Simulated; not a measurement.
## Run report: BNH6, geometry relaxation

BNH6, computed with RKS PBE/cc-pVDZ.

The input holds or restrains some coordinates. It belongs to a series of runs on one base structure; here: pulled along the bonds that form and break, towards end B. Figures and captions count atoms from 1; the log counts them from 0 in places.

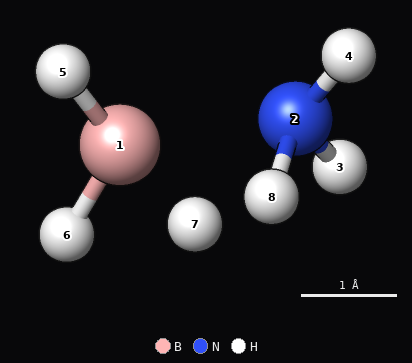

**Figure 1.** The starting structure (ball-and-stick view, seen at a tilt; atoms are numbered from 1 in the order of the input). Bond lengths as drawn: B–H 1.19 Å and H–N 1.06 to 1.28 Å.

Input file
```yaml
crystal:
  periodic: [false, false, false]
  atoms:
    - { symbol: B, position_ang: [0.0, 0.0, 0.0] }
    - { symbol: "N", position_ang: [0.0, 0.0, 1.9] }
    - { symbol: H, position_ang: [-0.877, -0.2713, 2.43] }
    - { symbol: H, position_ang: [0.877, 0.2713, 2.43] }
    - { symbol: H, position_ang: [1.0305, 0.0, -0.595] }
    - { symbol: H, position_ang: [-1.0305, 0.0, -0.595] }
    - { symbol: H, position_ang: [-0.1864, 1.4017, 0.4698] }
    - { symbol: H, position_ang: [-0.1534, 1.1538, 1.3606] }
basis:
  gaussian: { orbitals: cc-pVDZ }
hamiltonian:
  xc: pbe
relax:
  f_tol: 0.15
  max_steps: 25
  restrain:
    - { distance: [0, 6], at: 1.19, k: 30.0 }
    - { distance: [7, 1], at: 1.06, k: 30.0 }
    - { distance: [0, 1], at: 2.75, k: 30.0 }
    - { distance: [7, 6], at: 1.86, k: 30.0 }
```

Launched with:
```bash
dft run input.yaml --threads 1 --pin off --max-ram 2048MiB --backend cpu --events-out ev --progress --plain --runs-dir out
```

What the program printed
```
The last accepted step is kept in [file] (removed where the run ends without a failure and the disk answers)
Engine: dft, aarch64-unknown-linux-gnu
Functional definition: PBE
  parameter kappa = 0.804
  parameter beta = 0.06672455060314922
  exchange = pbe_x(kappa = kappa, mu = beta*pi^2/3)
  correlation = pbe_c(beta = beta)
700 factors; their error is unknown
mean field evaluation 1: about -2252.2102 eV, gradient 5.0e1 eV
mean field evaluation 2: about -2236.0766 eV, gradient 9.3e1 eV
mean field evaluation 4: about -2257.5911 eV, gradient 4.9e0 eV
mean field evaluation 8: about -2257.6749 eV, gradient 2.4e-1 eV
mean field evaluation 16: about -2257.6438 eV, gradient 6.3e-5 eV
mean field -2257.64380542 eV, -82.9668795633 hartree, gradient 6.3e-5 eV, S^2 0.000000; 0 other end points of the search recorded, 0 dependent functions left out
the calculation of the forces begins
reference -2257.64383709 eV, -82.9668807272 hartree; 9, 9 occupied and 49, 49 virtual orbitals, 700 factors
relax step   1: F+E_penalty+E_count = -2257.64380542 eV  Δ(F+E_penalty+E_count) = +0.000e0 eV  max|allowed force component| = 3.340e0 eV/Å  E_restraint = 26.03954229 eV  max|allowed force component, restraints' pulls added| = 3.316e1 eV/Å  Δτ_max = 0.0000 Å  (26 SCF iters, accepted)
  distance B 0 - H 6 = 1.4900 Å
  distance H 7 - N 1 = 1.2829 Å
  distance B 0 - N 1 = 1.9000 Å
  distance H 7 - H 6 = 0.9252 Å
these checks for a lower state are left out or cut short: starts, cluster_reference, orbital_swaps, neighbouring_geometries, increment
700 factors; their error is unknown
mean field -2258.27779835 eV, -82.9901783737 hartree, gradient 2.3e-5 eV, S^2 0.000000; 0 other end points of the search recorded, 0 dependent functions left out
the calculation of the forces begins
reference -2258.27782944 eV, -82.9901795161 hartree; 9, 9 occupied and 49, 49 virtual orbitals, 700 factors
relax step   2: F+E_penalty+E_count = -2258.27779835 eV  Δ(F+E_penalty+E_count) = -6.340e-1 eV  max|allowed force component| = 3.847e0 eV/Å  E_restraint = 11.37538173 eV  max|allowed force component, restraints' pulls added| = 1.954e1 eV/Å  Δτ_max = 0.1949 Å  (32 SCF iters, accepted)
  distance B 0 - H 6 = 1.3806 Å
  distance H 7 - N 1 = 1.1805 Å
  distance B 0 - N 1 = 2.1352 Å
  distance H 7 - H 6 = 1.2859 Å
these checks for a lower state are left out or cut short: starts, cluster_reference, orbital_swaps, neighbouring_geometries, increment
700 factors; their error is unknown
mean field evaluation 32: about -2258.7199 eV, gradient 1.1e-5 eV
mean field -2258.71991609 eV, -83.0064259009 hartree, gradient 1.1e-5 eV, S^2 0.000000; 0 other end points of the search recorded, 0 dependent functions left out
the calculation of the forces begins
reference -2258.71994682 eV, -83.0064270302 hartree; 9, 9 occupied and 49, 49 virtual orbitals, 700 factors
relax step   3: F+E_penalty+E_count = -2258.71991609 eV  Δ(F+E_penalty+E_count) = -4.421e-1 eV  max|allowed force component| = 3.828e0 eV/Å  E_restraint = 2.74985202 eV  max|allowed force component, restraints' pulls added| = 8.346e0 eV/Å  Δτ_max = 0.1945 Å  (31 SCF iters, accepted)
  distance B 0 - H 6 = 1.2433 Å
  distance H 7 - N 1 = 1.0490 Å
  distance B 0 - N 1 = 2.3981 Å
  distance H 7 - H 6 = 1.6223 Å
these checks for a lower state are left out or cut short: starts, cluster_reference, orbital_swaps, neighbouring_geometries, increment
700 factors; their error is unknown
mean field -2258.94314574 eV, -83.0146294393 hartree, gradient 1.8e-5 eV, S^2 0.000000; 0 other end points of the search recorded, 0 dependent functions left out
the calculation of the forces begins
reference -2258.94317756 eV, -83.0146306088 hartree; 9, 9 occupied and 49, 49 virtual orbitals, 700 factors
relax step   4: F+E_penalty+E_count = -2258.94314574 eV  Δ(F+E_penalty+E_count) = -2.232e-1 eV  max|allowed force component| = 2.590e0 eV/Å  E_restraint = 0.22170329 eV  max|allowed force component, restraints' pulls added| = 2.333e0 eV/Å  Δτ_max = 0.1947 Å  (24 SCF iters, accepted)
  distance B 0 - H 6 = 1.1933 Å
  distance H 7 - N 1 = 1.0324 Å
  distance B 0 - N 1 = 2.6373 Å
  distance H 7 - H 6 = 1.8240 Å
these checks for a lower state are left out or cut short: starts, cluster_reference, orbital_swaps, neighbouring_geometries, increment
700 factors; their error is unknown
mean field -2259.11483442 eV, -83.0209388820 hartree, gradient 1.2e-5 eV, S^2 0.000000; 0 other end points of the search recorded, 0 dependent functions left out
the calculation of the forces begins
reference -2259.11486643 eV, -83.0209400582 hartree; 9, 9 occupied and 49, 49 virtual orbitals, 700 factors
relax step   5: F+E_penalty+E_count = -2259.11483442 eV  Δ(F+E_penalty+E_count) = -1.717e-1 eV  max|allowed force component| = 2.690e0 eV/Å  E_restraint = 0.07546670 eV  max|allowed force component, restraints' pulls added| = 1.520e0 eV/Å  Δτ_max = 0.2000 Å  (24 SCF iters, accepted)
  distance B 0 - H 6 = 1.2038 Å
  distance H 7 - N 1 = 1.0514 Å
  distance B 0 - N 1 = 2.6812 Å
  distance H 7 - H 6 = 1.8539 Å
these checks for a lower state are left out or cut short: starts, cluster_reference, orbital_swaps, neighbouring_geometries, increment
700 factors; their error is unknown
mean field -2259.23013176 eV, -83.0251759808 hartree, gradient 2.1e-5 eV, S^2 0.000000; 0 other end points of the search recorded, 0 dependent functions left out
the calculation of the forces begins
reference -2259.23016430 eV, -83.0251771770 hartree; 9, 9 occupied and 49, 49 virtual orbitals, 700 factors
relax step   6: F+E_penalty+E_count = -2259.23013176 eV  Δ(F+E_penalty+E_count) = -1.153e-1 eV  max|allowed force component| = 3.288e0 eV/Å  E_restraint = 0.04394986 eV  max|allowed force component, restraints' pulls added| = 2.945e0 eV/Å  Δτ_max = 0.1950 Å  (25 SCF iters, accepted)
  distance B 0 - H 6 = 1.2237 Å
  distance H 7 - N 1 = 1.0691 Å
  distance B 0 - N 1 = 2.7349 Å
  distance H 7 - H 6 = 1.8985 Å
these checks for a lower state are left out or cut short: starts, cluster_reference, orbital_swaps, neighbouring_geometries, increment
700 factors; their error is unknown
mean field -2259.32850403 eV, -83.0287910952 hartree, gradient 8.6e-6 eV, S^2 0.000000; 0 other end points of the search recorded, 0 dependent functions left out
the calculation of the forces begins
reference -2259.32853698 eV, -83.0287923063 hartree; 9, 9 occupied and 49, 49 virtual orbitals, 700 factors
relax step   7: F+E_penalty+E_count = -2259.32850403 eV  Δ(F+E_penalty+E_count) = -9.837e-2 eV  max|allowed force component| = 1.863e0 eV/Å  E_restraint = 0.02598000 eV  max|allowed force component, restraints' pulls added| = 1.165e0 eV/Å  Δτ_max = 0.2000 Å  (25 SCF iters, accepted)
  distance B 0 - H 6 = 1.2144 Å
  distance H 7 - N 1 = 1.0507 Å
  distance B 0 - N 1 = 2.7301 Å
  distance H 7 - H 6 = 1.8856 Å
these checks for a lower state are left out or cut short: starts, cluster_reference, orbital_swaps, neighbouring_geometries, increment
700 factors; their error is unknown
mean field evaluation 64: about -2259.3775 eV, gradient 2.2e-1 eV
mean field -2259.37769968 eV, -83.0305990022 hartree, gradient 1.4e-5 eV, S^2 0.000000; 0 other end points of the search recorded, 0 dependent functions left out
the calculation of the forces begins
reference -2259.37773319 eV, -83.0306002335 hartree; 9, 9 occupied and 49, 49 virtual orbitals, 700 factors
relax step   8: F+E_penalty+E_count = -2259.37769968 eV  Δ(F+E_penalty+E_count) = -4.920e-2 eV  max|allowed force component| = 8.654e-1 eV/Å  E_restraint = 0.01846638 eV  max|allowed force component, restraints' pulls added| = 9.909e-2 eV/Å  Δτ_max = 0.1972 Å  (24 SCF iters, accepted)
```

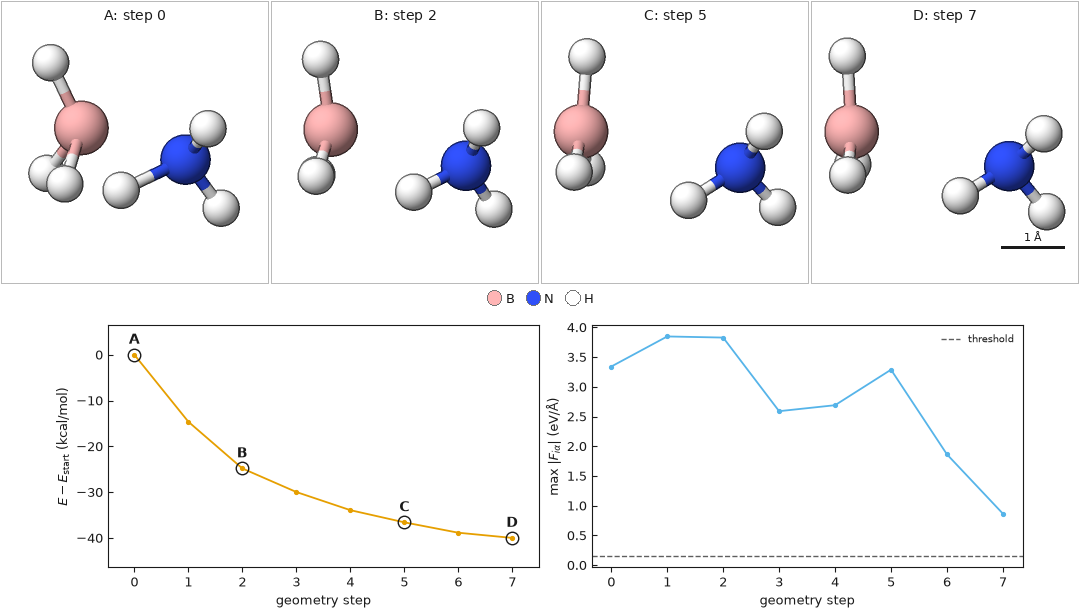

**Figure 2.** Frames of the restrained relaxation (ball-and-stick view, seen at a tilt) above the curves, on which the letters mark them (the first geometry is step 0 here and step 1 in the log).

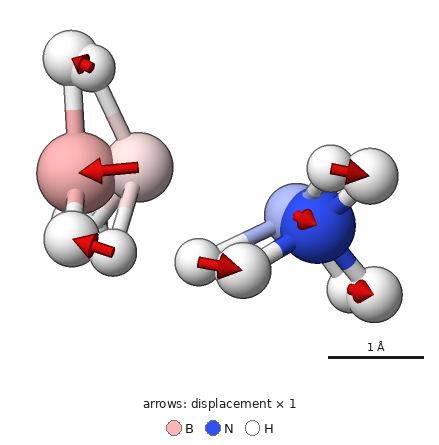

**Figure 3.** Start (faint) and end (solid) with the displacements as red arrows, at true length (ball-and-stick view, seen at a tilt). The two geometries are laid on each other by the best rigid fit. The energy falls by 40.0 kcal/mol in 7 geometry steps. Largest force component: 3.3 eV/Å at the start, 0.87 eV/Å at the end. B1 moves most after the best rigid fit: 0.64 Å. By element the largest moves are B 0.64 Å, H 0.48 Å, N 0.30 Å. Among the contacts that change: B1–H7 1.490 → 1.203 Å, N2–H8 1.283 → 1.046 Å, N2–H3 1.060 → 1.028 Å, B1–H5 1.190 → 1.215 Å. Among the angles that change: H6–B1–H7 92.8° → 119.3°, H5–B1–H7 105.4° → 119.9°, H4–N2–H8 94.5° → 107.8°. (Atoms are counted from 1 in the order of the input.)

```
  distance B 0 - H 6 = 1.2032 Å
  distance H 7 - N 1 = 1.0459 Å
  distance B 0 - N 1 = 2.7247 Å
  distance H 7 - H 6 = 1.8748 Å
700 factors; their error is unknown
mean field -2259.37769968 eV, -83.0305990022 hartree, gradient 1.9e-5 eV, S^2 0.000000; 1 other end points of the search recorded, 0 dependent functions left out
the calculation of the forces begins
reference -2259.37773319 eV, -83.0306002335 hartree; 9, 9 occupied and 49, 49 virtual orbitals, 700 factors
Total energy: -2259.37773319 eV, -83.0306002335 hartree
Atom 0 at    -0.039054     0.371836    -0.518704 Å, force     0.064523    -0.448668     0.482741 eV/Å
Atom 1 at     0.001371     0.072360     2.189222 Å, force    -0.088505     0.498313    -0.865443 eV/Å
Atom 2 at    -0.817310    -0.206595     2.744513 Å, force     0.013139     0.053684    -0.006932 eV/Å
Atom 3 at     0.815423     0.109685     2.816244 Å, force    -0.032737     0.024548    -0.038364 eV/Å
Atom 4 at     1.052414    -0.040712    -0.857766 Å, force    -0.019405     0.021824     0.012097 eV/Å
Atom 5 at    -1.047309    -0.243257    -0.803215 Å, force     0.005490    -0.002789     0.009640 eV/Å
Atom 6 at    -0.136008     1.452768     0.000872 Å, force    -0.026190     0.436981    -0.187745 eV/Å
Atom 7 at    -0.169328     1.039417     1.829235 Å, force     0.083685    -0.583894     0.594007 eV/Å
Dipole moment:    -0.037699     0.136683     0.510686 e Å
```

Trajectory as extended XYZ (Å, eV, eV/Å), 8 frames, from step=1 to step=8
```
8
Properties=species:S:1:pos:R:3:forces:R:3 step=1 energy=-2257.64381
B     0.0000    0.0000    0.0000   -0.1771   3.3403   2.4772
N     0.0000    0.0000    1.9000   -0.2795   0.4650  -0.2938
H    -0.8770   -0.2713    2.4300    1.5028   0.0726  -0.2956
H     0.8770    0.2713    2.4300   -1.1324  -1.1113  -0.3665
H     1.0305    0.0000   -0.5950    0.7167  -0.5349   0.2557
H    -1.0305    0.0000   -0.5950   -0.7739  -0.9071   0.2877
H    -0.1864    1.4017    0.4698    0.2995   0.7190  -3.3228
H    -0.1534    1.1538    1.3606   -0.1561  -2.0436   1.2581
8
Properties=species:S:1:pos:R:3:forces:R:3 step=2 energy=-2258.27780
B    -0.0063    0.0858   -0.1114   -0.1404   3.7519   2.3385
N    -0.0051    0.0193    2.0229   -0.2417   2.7479  -3.8465
H    -0.8778   -0.2762    2.4509    0.2893  -0.1409   0.9133
H     0.8824    0.2639    2.4507    0.1413  -0.9509   1.0765
H     1.0470   -0.0049   -0.6030    1.1356  -0.7737  -0.0832
H    -1.0503   -0.0093   -0.6040   -1.3830  -1.3154  -0.2255
H    -0.1816    1.3995    0.2750    0.5332  -0.7072  -1.2746
H    -0.1482    1.0774    1.5194   -0.3344  -2.6117   1.1016
8
Properties=species:S:1:pos:R:3:forces:R:3 step=3 energy=-2258.71992
B    -0.0126    0.2016   -0.2675   -0.0711   2.4642   1.7024
N    -0.0106    0.0628    2.1266   -0.2144   1.9212  -3.8277
H    -0.8825   -0.2788    2.4778   -0.1129  -0.5100   1.3098
H     0.8987    0.2503    2.4840    0.8994  -1.0544   1.6810
H     1.0735   -0.0229   -0.6125    1.0390  -0.8854  -0.2993
H    -1.0836   -0.0398   -0.6180   -1.3034  -1.4858  -0.4833
H    -0.1655    1.3747    0.1149    0.4386   0.1711  -0.3534
H    -0.1572    1.0076    1.6951   -0.6752  -0.6208   0.2705
8
Properties=species:S:1:pos:R:3:forces:R:3 step=4 energy=-2258.94315
B    -0.0136    0.3192   -0.4226   -0.5019  -0.2327   0.9999
N    -0.0179    0.0924    2.2049    0.3480   1.6597  -2.5897
H    -0.8872   -0.3112    2.5338    0.4940  -0.3822   0.9610
H     0.9381    0.2025    2.5503   -0.4795  -1.0586   0.9615
H     1.1283   -0.0708   -0.6327   -0.4859  -0.2366  -0.2164
H    -1.1537   -0.1215   -0.6456    0.8158  -0.4099  -0.2026
H    -0.1364    1.4218    0.0168    0.2244   0.9181  -0.1188
H    -0.1973    1.0231    1.7956   -0.4150  -0.2578   0.2050
8
Properties=species:S:1:pos:R:3:forces:R:3 step=5 energy=-2259.11483
B    -0.0223    0.3795   -0.4205   -0.1501  -0.2724   0.4119
N    -0.0181    0.0412    2.2393   -0.0917   1.1915  -2.6903
H    -0.8646   -0.2935    2.7006    0.5520   0.0680   0.5556
H     0.9072    0.2049    2.6332   -0.3320  -0.4770   0.8256
H     1.0820   -0.0688   -0.6594   -0.2017  -0.1589  -0.0616
H    -1.1058   -0.1293   -0.6555    0.2916  -0.2798  -0.0612
H    -0.1033    1.5331   -0.0860    0.1153   0.4780   0.1263
H    -0.2150    0.8885    1.6487   -0.1834  -0.5494   0.8938
8
Properties=species:S:1:pos:R:3:forces:R:3 step=6 energy=-2259.23013
B    -0.0264    0.4010   -0.5143    0.0888  -0.0226   1.4012
N    -0.0261    0.0575    2.1990    0.4077   2.2009  -3.2875
H    -0.7850   -0.3051    2.7122   -1.1110  -0.6009   1.2610
H     0.8566    0.1733    2.6659    0.4683  -0.1623   0.7621
H     1.0358   -0.1169   -0.7271    0.2610  -0.0352  -0.2972
H    -1.0546   -0.1886   -0.6932   -0.3230  -0.0997  -0.2897
H    -0.0607    1.5236   -0.0285    0.0053   0.0935  -0.4625
H    -0.2794    1.0106    1.7863    0.2029  -1.3736   0.9126
8
Properties=species:S:1:pos:R:3:forces:R:3 step=7 energy=-2259.32850
B    -0.0464    0.3882   -0.5145    0.1572  -0.2302   0.9784
N     0.0377    0.0901    2.1979    0.0480   0.9899  -1.8634
H    -0.7835   -0.3396    2.6029   -0.3677  -0.0842   0.4471
H     0.8026    0.2034    2.8561    0.1562  -0.0729   0.3631
H     1.0093   -0.1191   -0.8015    0.1563   0.0319  -0.1905
H    -1.0802   -0.1982   -0.7210   -0.1970  -0.0481  -0.1041
H    -0.0762    1.4975   -0.0213   -0.0054   0.2347  -0.3609
H    -0.2030    1.0331    1.8018    0.0523  -0.8211   0.7303
8
Properties=species:S:1:pos:R:3:forces:R:3 step=8 energy=-2259.37770
B    -0.0391    0.3718   -0.5187    0.0645  -0.4487   0.4827
N     0.0014    0.0724    2.1892   -0.0885   0.4983  -0.8654
H    -0.8173   -0.2066    2.7445    0.0131   0.0537  -0.0069
H     0.8154    0.1097    2.8162   -0.0327   0.0245  -0.0384
H     1.0524   -0.0407   -0.8578   -0.0194   0.0218   0.0121
H    -1.0473   -0.2433   -0.8032    0.0055  -0.0028   0.0096
H    -0.1360    1.4528    0.0009   -0.0262   0.4370  -0.1877
H    -0.1693    1.0394    1.8292    0.0837  -0.5839   0.5940
```

Results in brief

```csv
quantity,value
outcome,converged under the restraints of the input
total energy,−2259.3777 eV
mean-field energy,−2259.3777 eV
"largest force (length of the vector) at the end, held atoms and coordinates included",1.003 eV/Å
hardware,"1 thread of Arm Neoverse V2, 24 GiB of memory available, shared host"
wall time,7.7 s
peak memory,0.1 GiB
```
